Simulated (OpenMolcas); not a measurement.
**CHF3 (trifluoromethane): a chain of runs**

Wanted: a single-point energy (HF/ANO-RCC-MB), then the energy (CASSCF(2,2)/ANO-RCC-VDZP), then an energy scan (CASPT2(2,2)/ANO-RCC-VDZP), then an energy scan (SC-NEVPT2(2,2)/ANO-RCC-VDZP), then an energy scan (MC-PDFT[tPBE](2,2)/ANO-RCC-VDZP) of CHF3 (trifluoromethane). 

The calculation is run with OpenMolcas 26.06.

### 1 The structure to begin with

CHF3: 5 atoms, total charge 0, spin state singlet. As SMILES, `FC(F)F`. Geometry: relaxed at PBE0-D4/def2-TZVP.

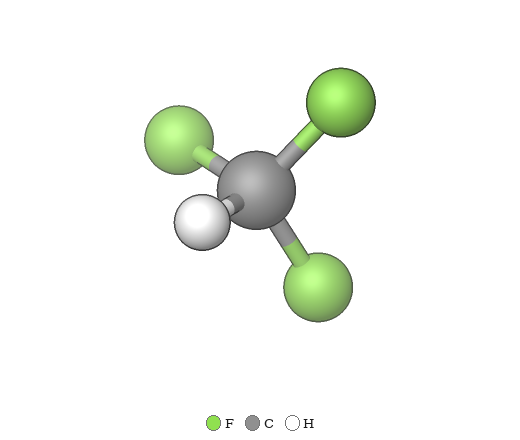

The structure, seen from a chosen angle (fluorine green, carbon grey, hydrogen white).

### 2 The energy at HF/ANO-RCC-MB (DKH2) (run 1)

Input file struct.xyz:

```xyz
5

F     -0.668650    -0.329700     1.079190
C      0.019500     0.056360     0.006820
F      1.047350    -0.773770    -0.157470
F     -0.772570    -0.035090    -1.059420
H      0.374370     1.082210     0.130870
```

Input file step1.inp:

```
* CHF3 Hartree-Fock

&gateway
 coord=struct.xyz
 basis=ANO-RCC-MB
 group=NoSym

&seward

&scf
 prorbitals=0

&localisation
 occupied
 freeze
 pipek-mezey

&localisation
 fileorb=$Project.LocOrb
 virtual
 pipek-mezey
```

Launch:

```
$ export MOLCAS_MEM=1860
$ pymolcas step1.inp > step1.log
```

Log:

```text
--- Start Module: gateway ---
[...]
--- Stop Module: gateway /rc=_RC_ALL_IS_WELL_ ---
[...]
      Basis functions           21
[...]
       Convergence after   9 Iterations
[...]
::    Total SCF energy                               -336.8497109864
[...]
      Total spin, S                                     0.0000000000
[...]
      Total electronic charge=   34.000000
      Total            charge=   -0.000000
[...]
      Dipole Moment (debye):
      Origin of the operator (angstrom)=   -0.0982   -0.2838   -0.0343
                   X=  6.6856E-01               Y=  1.9326E+00               Z=  2.3375E-01           Total=  2.0583E+00
      Quadrupole Moment (debye*angstrom):
[...]
--- Start Module: localisation ---
[...]
--- Stop Module: localisation /rc=_RC_ALL_IS_WELL_ ---
--- Start Module: localisation ---
[...]
--- Stop Module: localisation /rc=_RC_ALL_IS_WELL_ ---
[...]
```

Wall time 4.8 s (1 thread of AMD EPYC 7R43 (Zen 3), shared host); peak memory 0.37 GiB.

### 3 The energy at CASSCF(2,2)/ANO-RCC-VDZP (DKH2) (run 2)

struct.xyz is that of step 2.

Input file step2.inp:

```
* CHF3 CASSCF
>>> EXPORT MOLCAS_PRINT=2

&GATEWAY
  Coord
  struct.xyz
  Basis
  ANO-RCC-MB
  Group
  NoSym

&SEWARD

&RASSCF
  FileOrb
  $CurrDir/step1.LocOrb
  Alter
  2
  1 8 17
  1 18 21
  Spin
  1
  Nactel
  2 0 0
  Inactive
  16
  Ras2
  2
  OrbListing
  Nothing
>>> COPY $Project.RunFile RUNFIL1
>>> COPY $Project.RasOrb INPORB

&GATEWAY
  Coord
  struct.xyz
  Basis
  ANO-RCC-VDZP
  Group
  NoSym

&SEWARD
>>> COPY $Project.RunFile RUNFIL2

&EXPBAS

&RASSCF
  FileOrb
  $Project.ExpOrb
  Spin
  1
  Nactel
  2 0 0
  Inactive
  16
  Ras2
  2
  OrbListing
  Nothing
  OrbAppear
  Compact
```

Launch:

```
$ export MOLCAS_MEM=1860
$ pymolcas step2.inp > step2.log
```

Log:

```text
--- Start Module: gateway ---
[...]
--- Stop Module: gateway /rc=_RC_ALL_IS_WELL_ ---
[...]
      Basis functions           21
[...]
      Number of active orbitals                  2
[...]
      Spin quantum number                      0.0
[...]
      Active orbitals                            2
[...]
      Number of CSFs                             3
[...]
      Number of root(s) required                 1
[...]
      Convergence after  9 iterations
[...]
      printout of CI-coefficients larger than  0.05 for root  1
      energy=    -336.863810
      conf/sym  11     Coeff  Weight
             1  20   0.99555 0.99112
             3  02  -0.09425 0.00888
      Natural orbitals and occupation numbers for root  1
      sym 1:   1.982236   0.017764
      ************************************************************************************************************************
      *                                                    Final results                                                     *
[...]
::    RASSCF root number  1 Total energy:   -336.86381027
[...]
      Basis functions           61
[...]
--- Start Module: expbas ---
[...]
--- Stop Module: expbas /rc=_RC_ALL_IS_WELL_ ---
--- Start Module: rasscf ---
[...]
      Convergence after 11 iterations
[...]
      Natural orbitals and occupation numbers for root  1
      sym 1:   1.981800   0.018200
      ************************************************************************************************************************
      *                                                    Final results                                                     *
[...]
::    RASSCF root number  1 Total energy:   -337.19566910
[...]
      Total electronic charge=   34.000000
      Total            charge=   -0.000000
[...]
      Dipole Moment (debye):
      Origin of the operator (angstrom)=   -0.0982   -0.2838   -0.0343
                   X=  6.3618E-01               Y=  1.8389E+00               Z=  2.2246E-01           Total=  1.9585E+00
      Quadrupole Moment (debye*angstrom):
[...]
--- Stop Module: rasscf /rc=_RC_ALL_IS_WELL_ ---
[...]
```

It took 14 s on 1 thread of AMD EPYC 7R43 (Zen 3), shared host; peak memory 0.41 GiB.

### 4 The energy along one coordinate at CASPT2(2,2)/ANO-RCC-VDZP (DKH2, ipea shift 0.25 Eh, pt2 variant SS) (run 3)

Input file step3.input:

```
>>> COPY $CurrDir/step2.RasOrb $Project.RasOrb
>>> ForEach K in (1, 2, 3, 4, 5, 6, 7, 8, 9)

&GATEWAY
  Coord
  $CurrDir/point$K.xyz
  Basis
  ANO-RCC-VDZP
  Group
  NoSym

&SEWARD

&RASSCF
  FileOrb
  $Project.RasOrb
  Spin
  1
  Nactel
  2 0 0
  Inactive
  16
  Ras2
  2
  OrbListing
  Nothing
  OrbAppear
  Compact

&CASPT2
  Imaginary
  0.2
  Frozen
  4
>>> EndDo
```

Launch:

```
$ export MOLCAS_MEM=1860
$ pymolcas step3.input > step3.log
```

Log:

```text
[...]
      Basis functions           61
[...]
      Number of active orbitals                  2
[...]
      Spin quantum number                      0.0
[...]
      Active orbitals                            2
[...]
      Number of CSFs                             3
[...]
      Number of root(s) required                 1
[...]
      Convergence after 10 iterations
[...]
      printout of CI-coefficients larger than  0.05 for root  1
      energy=    -337.185544
      conf/sym  11     Coeff  Weight
             1  20   0.99689 0.99379
             3  02  -0.07879 0.00621
      Natural orbitals and occupation numbers for root  1
      sym 1:   1.987583   0.012417
      ************************************************************************************************************************
      *                                                    Final results                                                     *
[...]
::    RASSCF root number  1 Total energy:   -337.18554442
[...]
      E2 (Variational):          -0.6856696023
[...]
::    CASPT2 Root  1     Total energy:   -337.87121402
[...]
      Convergence after  9 iterations
[...]
      Natural orbitals and occupation numbers for root  1
      sym 1:   1.981773   0.018227
      ************************************************************************************************************************
      *                                                    Final results                                                     *
[...]
      Convergence after  9 iterations
[...]
      Natural orbitals and occupation numbers for root  1
      sym 1:   1.833210   0.166790
      ************************************************************************************************************************
      *                                                    Final results                                                     *
[...]
      Convergence after  8 iterations
[...]
      Natural orbitals and occupation numbers for root  1
      sym 1:   1.672077   0.327923
      ************************************************************************************************************************
      *                                                    Final results                                                     *
[...]
      Convergence after  8 iterations
[...]
      Natural orbitals and occupation numbers for root  1
      sym 1:   1.419959   0.580041
      ************************************************************************************************************************
      *                                                    Final results                                                     *
[...]
::    RASSCF root number  1 Total energy:   -337.03533446
[...]
::    CASPT2 Root  1     Total energy:   -337.71652261
[...]
      Convergence after  7 iterations
[...]
      Natural orbitals and occupation numbers for root  1
      sym 1:   1.166481   0.833519
      ************************************************************************************************************************
      *                                                    Final results                                                     *
[...]
::    RASSCF root number  1 Total energy:   -337.02726797
[...]
      Dipole Moment (debye):
      Origin of the operator (angstrom)=   -0.7978   -2.3062   -0.2789
                   X=  3.4500E-01               Y=  9.9724E-01               Z=  1.2066E-01           Total=  1.0621E+00
      Quadrupole Moment (debye*angstrom):
[...]
      E2 (Variational):          -0.6791422673
      Total energy:            -337.7064102328
[...]
      Reference weight:           0.85670
[...]
::    CASPT2 Root  1     Total energy:   -337.70641023
[...]
```

Wall time 1.7 min (1 thread of AMD EPYC 7R43 (Zen 3), shared host); peak memory 0.41 GiB.

The scan, from its lowest point:

```csv
H5–C2 (Å),energy (kJ/mol)
0.983,25.9
1.093,0.0
1.202,15.1
1.366,73.4
1.584,169.6
1.857,278.4
2.185,370.2
2.622,432.0
3.278,458.6
```

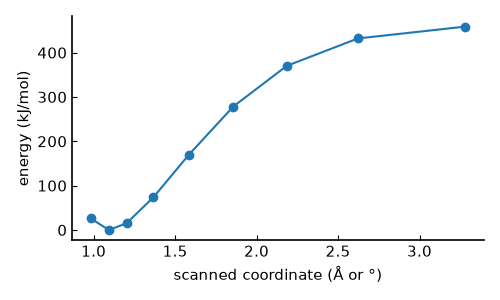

Energy along the scan.

### 5 The energy along one coordinate at SC-NEVPT2(2,2)/ANO-RCC-VDZP (DKH2, pt2 variant SC-NEVPT2) (run 4)

Input file step4.inp:

```
>>> COPY $CurrDir/step2.RasOrb $Project.RasOrb
>>> ForEach K in (1, 2, 3, 4, 5, 6, 7, 8, 9)

&GATEWAY
  Coord=$CurrDir/point$K.xyz
  Basis=ANO-RCC-VDZP
  Group=NoSym

&SEWARD

&RASSCF
  FileOrb=$Project.RasOrb
  Spin=1
  Nactel=2 0 0
  Inactive=16
  Ras2=2
  OrbListing=Nothing
  OrbAppear=Compact

&CASPT2
  SC-NEVPT2
  Frozen=4
>>> EndDo
```

Launch:

```
$ export MOLCAS_MEM=1860
$ pymolcas step4.inp > step4.log
```

Log:

```text
--- Start Module: gateway ---
[...]
--- Stop Module: gateway /rc=_RC_ALL_IS_WELL_ ---
[...]
      Basis functions           61
[...]
      Number of active orbitals                  2
[...]
      Spin quantum number                      0.0
[...]
      Active orbitals                            2
[...]
      Number of CSFs                             3
[...]
      Number of root(s) required                 1
[...]
      Convergence after 10 iterations
[...]
      printout of CI-coefficients larger than  0.05 for root  1
      energy=    -337.185544
      conf/sym  11     Coeff  Weight
             1  20   0.99689 0.99379
             3  02  -0.07879 0.00621
      Natural orbitals and occupation numbers for root  1
      sym 1:   1.987583   0.012417
      ************************************************************************************************************************
      *                                                    Final results                                                     *
[...]
::    RASSCF root number  1 Total energy:   -337.18554442
[...]
      E2 (Variational):          -0.6807002268
[...]
::    SC-NEVPT2 Root  1     Total energy:   -337.86621647
[...]
      Convergence after  9 iterations
[...]
      Natural orbitals and occupation numbers for root  1
      sym 1:   1.981773   0.018227
      ************************************************************************************************************************
      *                                                    Final results                                                     *
[...]
      Convergence after  9 iterations
[...]
      Natural orbitals and occupation numbers for root  1
      sym 1:   1.833210   0.166790
      ************************************************************************************************************************
      *                                                    Final results                                                     *
[...]
      Convergence after  8 iterations
[...]
      Natural orbitals and occupation numbers for root  1
      sym 1:   1.672077   0.327923
      ************************************************************************************************************************
      *                                                    Final results                                                     *
[...]
      Convergence after  8 iterations
[...]
      Natural orbitals and occupation numbers for root  1
      sym 1:   1.419959   0.580041
      ************************************************************************************************************************
      *                                                    Final results                                                     *
[...]
::    RASSCF root number  1 Total energy:   -337.03533446
[...]
::    SC-NEVPT2 Root  1     Total energy:   -337.71133606
[...]
--- Start Module: rasscf ---
[...]
      Convergence after  7 iterations
[...]
      Natural orbitals and occupation numbers for root  1
      sym 1:   1.166481   0.833519
      ************************************************************************************************************************
      *                                                    Final results                                                     *
[...]
::    RASSCF root number  1 Total energy:   -337.02726797
[...]
      Total electronic charge=   34.000000
      Total            charge=   -0.000000
[...]
--- Stop Module: rasscf /rc=_RC_ALL_IS_WELL_ ---
[...]
      E2 (Variational):          -0.6742642404
      Total energy:            -337.7015322059
[...]
      Reference weight:           0.85839
[...]
::    SC-NEVPT2 Root  1     Total energy:   -337.70153221
[...]
```

Wall time 1.8 min (1 thread of AMD EPYC 7R43 (Zen 3), shared host); peak memory 0.41 GiB.

The scan, from its lowest point:

```csv
H5–C2 (Å),energy (kJ/mol)
0.983,26.6
1.093,0.0
1.202,14.6
1.366,72.4
1.584,168.5
1.857,278.1
2.185,371.2
2.622,433.2
3.278,458.9
```

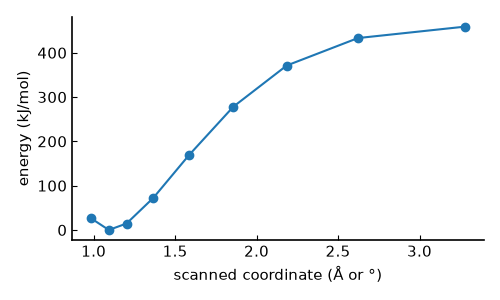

Energy along the scan.

### 6 The energy along one coordinate at MC-PDFT[tPBE](2,2)/ANO-RCC-VDZP (DKH2) (run 5)

Input file step5.inp:

```
* CHF3 MC-PDFT
>>> COPY $CurrDir/step2.RasOrb $Project.RasOrb
>>> ForEach K in (1, 2, 3, 4, 5, 6, 7, 8, 9)

&GATEWAY
 Coord = $CurrDir/point$K.xyz
 Basis = ANO-RCC-VDZP
 Group = NoSym

&SEWARD

&RASSCF
 FileOrb = $Project.RasOrb
 Spin = 1
 Nactel = 2 0 0
 Inactive = 16
 Ras2 = 2
 OrbListing = Nothing
 OrbAppear = Compact

&MCPDFT
 KSDFT = T:PBE
>>> EndDo
```

Launch:

```
$ export MOLCAS_MEM=1860
$ pymolcas step5.inp > step5.log
```

Log:

```text
--- Start Module: gateway ---
[...]
--- Stop Module: gateway /rc=_RC_ALL_IS_WELL_ ---
[...]
      Basis functions           61
[...]
      Number of active orbitals                  2
[...]
      Spin quantum number                      0.0
[...]
      Active orbitals                            2
[...]
      Number of CSFs                             3
[...]
      Number of root(s) required                 1
[...]
      Convergence after 10 iterations
[...]
      printout of CI-coefficients larger than  0.05 for root  1
      energy=    -337.185544
      conf/sym  11     Coeff  Weight
             1  20   0.99689 0.99379
             3  02  -0.07879 0.00621
      Natural orbitals and occupation numbers for root  1
      sym 1:   1.987583   0.012417
      ************************************************************************************************************************
      *                                                    Final results                                                     *
[...]
::    RASSCF root number  1 Total energy:   -337.18554442
[...]
::    MCPDFT root number  1 Total energy:   -338.30541410
[...]
      Convergence after  9 iterations
[...]
      Natural orbitals and occupation numbers for root  1
      sym 1:   1.981773   0.018227
      ************************************************************************************************************************
      *                                                    Final results                                                     *
[...]
      Convergence after  9 iterations
[...]
      Natural orbitals and occupation numbers for root  1
      sym 1:   1.833210   0.166790
      ************************************************************************************************************************
      *                                                    Final results                                                     *
[...]
      Convergence after  8 iterations
[...]
      Natural orbitals and occupation numbers for root  1
      sym 1:   1.672077   0.327923
      ************************************************************************************************************************
      *                                                    Final results                                                     *
[...]
      Convergence after  8 iterations
[...]
      Natural orbitals and occupation numbers for root  1
      sym 1:   1.419959   0.580041
      ************************************************************************************************************************
      *                                                    Final results                                                     *
[...]
::    RASSCF root number  1 Total energy:   -337.03533446
[...]
::    MCPDFT root number  1 Total energy:   -338.14294455
[...]
      Convergence after  7 iterations
[...]
      Natural orbitals and occupation numbers for root  1
      sym 1:   1.166481   0.833519
      ************************************************************************************************************************
      *                                                    Final results                                                     *
[...]
::    RASSCF root number  1 Total energy:   -337.02726797
[...]
      Total electronic charge=   34.000000
      Total            charge=   -0.000000
[...]
      Dipole Moment (debye):
      Origin of the operator (angstrom)=   -0.7978   -2.3062   -0.2789
                   X=  3.4500E-01               Y=  9.9724E-01               Z=  1.2066E-01           Total=  1.0621E+00
      Quadrupole Moment (debye*angstrom):
[...]
::    MCPDFT root number  1 Total energy:   -338.13202757
[...]
```

Run time: 1.8 min. Hardware: 1 thread of AMD EPYC 7R43 (Zen 3), shared host; peak memory 0.41 GiB.

The scan, from its lowest point:

```csv
H5–C2 (Å),energy (kJ/mol)
0.983,27.1
1.093,0.0
1.202,13.5
1.366,69.8
1.584,165.7
1.857,279.3
2.185,381.6
2.622,453.7
3.278,482.3
```

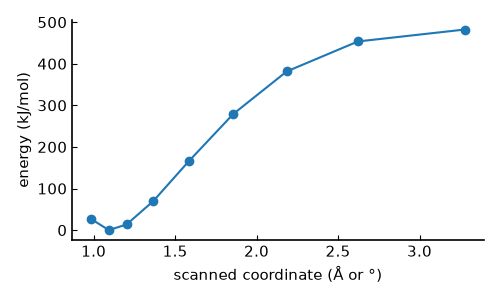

Energy along the scan.

### 7 Summary of results

| quantity | value |
| --- | --- |
| run 1, HF/ANO-RCC-MB: total energy | -336.84971 Eh |
| run 1, HF/ANO-RCC-MB: dipole moment | 2.06 D |
| run 1, HF/ANO-RCC-MB: HOMO energy | -17.11 eV |
| run 1, HF/ANO-RCC-MB: LUMO energy | 9.59 eV |
| run 1, HF/ANO-RCC-MB: HOMO–LUMO gap | 26.71 eV |
| run 2, CASSCF(2,2)/ANO-RCC-VDZP: total energy | -337.19567 Eh |
| run 2, CASSCF(2,2)/ANO-RCC-VDZP: dipole moment (CASSCF density) | 1.96 D |
| run 3, CASPT2(2,2)/ANO-RCC-VDZP: lowest energy of the scan | -337.88108 Eh |
| run 4, SC-NEVPT2(2,2)/ANO-RCC-VDZP: lowest energy of the scan | -337.87633 Eh |
| run 5, MC-PDFT[tPBE](2,2)/ANO-RCC-VDZP: lowest energy of the scan | -338.31573 Eh |
